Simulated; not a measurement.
## Cd2C (model cell, started as cuprite): vibrational entropy S against temperature, fitted and tested on a withheld row

System: Cd2C (model cell, started as cuprite), 2 C and 4 Cd in the cell, space group Pn-3m. Cell as run: a = 4.881, b = 4.881, c = 4.881 Å, angles 90.0, 90.0, 90.0°, 6 atoms. From the study “Cd2C (model cell, started as cuprite): from the cell to its phonons”.

Method: DFT PBEsol, scalar-relativistic, plane waves, PAW. Settings shared by all rows: cutoff 420 eV, 6×6×6 k-mesh, 2×2×2 q-mesh, fixed occupations. The program's warnings: phonon interpolation lacks quadrupole term. Without the field, the optical modes at Γ span 57 to 598 cm⁻¹. With the macroscopic field of the longitudinal modes the top of the zone-centre spectrum lies at 632 cm⁻¹, against 598 cm⁻¹ without it. The starting cell was built on a prototype and not taken from a measurement, so the phase need not exist. These are harmonic frequencies at zero temperature: anharmonic shifts, linewidths and thermal expansion are left out.

Harmonic thermodynamic functions per atom, from the density of states. Interpolated from a 2×2×2 q mesh.

Computed values, one withheld:

```tsv
temperature (K)	vibrational entropy S (J/mol-atom/K)
0	0.00
50	7.01
100	15.60
200	26.84
300	34.81
400	41.05
500	46.13
600	?
700	54.08
800	57.30
900	60.16
1000	62.73
```

**Question.** What vibrational entropy S should the row at temperature = 600 K hold? Fit a suitable law to the other rows.

**Law.** At high temperature the harmonic entropy is S = 3R [ln(T/θ₀) + 1] + b/T², with kθ₀ the geometric mean of ħω, so S − 3R ln T is a straight line in 1/T² (3R = 24.943 J/(mol K), T in K). Only rows from 300 K up are used. In symbols, S − 3R ln T = c0 + c1 (10⁴/T²), with vibrational entropy S in J/mol-atom/K.

**Fit.** Least squares on 7 rows: the means are 0.0388556 for 10⁴/T² and -108.942 for S − 3R ln T; the sums about the means are Sxx = 0.00819644 and Sxy = 0.171876. So c1 = Sxy/Sxx = 20.9696 and c0 = -108.942 − c1 × 0.0388556 = -109.757.

```tsv
temperature (K)	10⁴/T²	S − 3R ln T	computed	fit	computed − fit
300	0.11111	-107.4617	34.81	34.845	-0.035
400	0.0625	-108.3975	41.05	41.001	0.049
500	0.04	-108.8835	46.13	46.095	0.035
700	0.020408	-109.3262	54.08	54.077	0.003
800	0.015625	-109.4369	57.30	57.308	-0.008
900	0.012346	-109.5149	60.16	60.177	-0.017
1000	0.01	-109.5729	62.73	62.756	-0.026
```

The intercept is 3R (1 − ln θ₀), so θ₀ = exp(1 − c0/3R) = 221 K, or 154 cm⁻¹.

**Prediction.** At temperature = 600 K, 10⁴/T² = 0.027778, the fit gives S − 3R ln T = -109.1745, so the law predicts 50.387 J/mol-atom/K. The computed value is 50.40 J/mol-atom/K, 0.013 above the prediction (under 0.1 % of it). The row lies between fitted rows, so this is an interpolation.

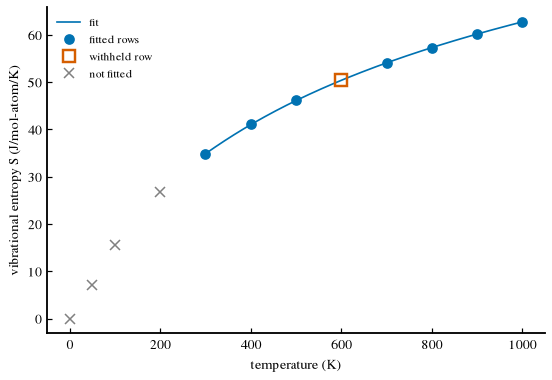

The rows, the fitted law and the withheld row.

Run time: 71 s on 8 threads of Arm Neoverse V2, shared host (DFPT phonons, PBEsol, Cd2C, 6 atoms, k-mesh 6×6×6, cutoff 420 eV, q-mesh 2×2×2).

[Logs are printed without paths, hosts, clocks, repeated set-up lines and the standing remarks that a program may print on its own settings, such as how far it seeks lower states.]

[Hosts, paths, dates, database ids (printed as entryN), source tags and the programs' standing remarks are cut or masked in the printed files.]
